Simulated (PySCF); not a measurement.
```yaml
atoms:
  - { symbol: C, position_ang: [-2.4434, 0.3619, 0.3135] }
  - { symbol: C, position_ang: [-1.0417, -0.0181, -0.0283] }
  - { symbol: C, position_ang: [-0.5915, -1.0150, -0.9270] }
  - { symbol: N, position_ang: [0.7322, -1.0789, -0.9766] }
  - { symbol: N, position_ang: [1.1583, -0.1474, -0.1319] }
  - { symbol: C, position_ang: [2.5697, 0.0481, 0.0624] }
  - { symbol: C, position_ang: [0.1363, 0.5176, 0.4638] }
  - { symbol: H, position_ang: [-2.9743, -0.4587, 0.8228] }
  - { symbol: H, position_ang: [-3.0253, 0.6153, -0.5868] }
  - { symbol: H, position_ang: [-2.4679, 1.2353, 0.9808] }
  - { symbol: H, position_ang: [-1.1912, -1.6884, -1.5410] }
  - { symbol: H, position_ang: [3.0575, 0.2838, -0.8943] }
  - { symbol: H, position_ang: [3.0300, -0.8608, 0.4771] }
  - { symbol: H, position_ang: [2.7256, 0.8803, 0.7604] }
  - { symbol: H, position_ang: [0.3140, 1.3149, 1.1837] }
```

Geometry: PBE0-D3(BJ)/def2-SVP.

Method: DFT single point, gas phase, functional wB97X in PySCF.

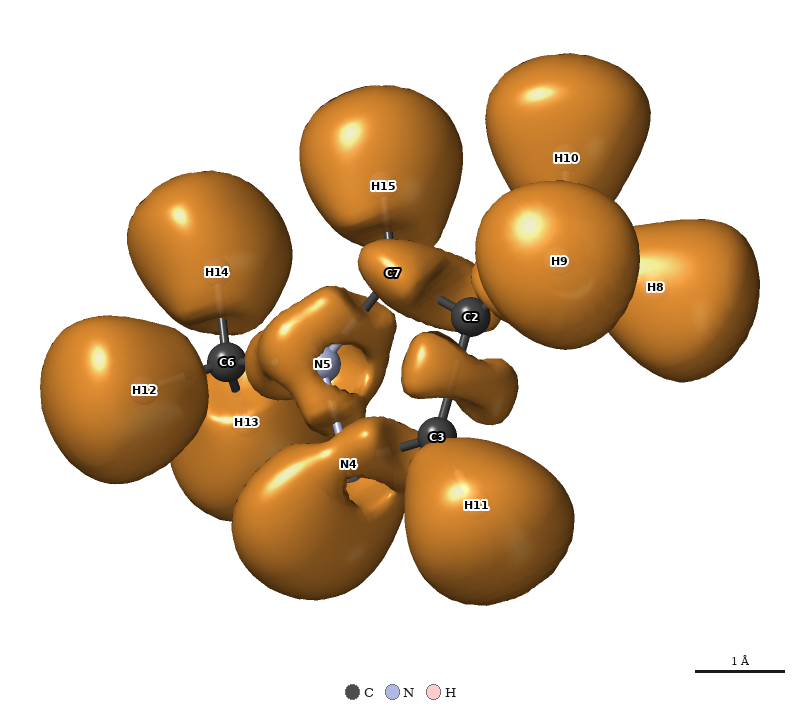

C5H8N2 (SMILES Cc1cnn(C)c1). Isosurface of the electron localisation function at 0.75 (orange), seen at an oblique angle. Core shells and regions of very low density are left out.

Describe the localisation domains.

Answer. The surface consists of three regions between bonded C–C atoms (shared pairs), eight regions around hydrogen nuclei and two regions on N in which the atom's valence shell and bonds are merged.

Values along some short contacts:
C–N (1.33 Å): the ELF peaks at about 0.90 between the atoms (localised, covalent bonding). N–N (1.33 Å): the ELF peaks at about 0.90 between the atoms (localised, covalent bonding).

The PySCF run behind this (15 atoms in its input) needed 25 s of wall time on one thread of Arm Neoverse V1, with a peak memory of 1.1 GiB. The host was shared with other jobs.
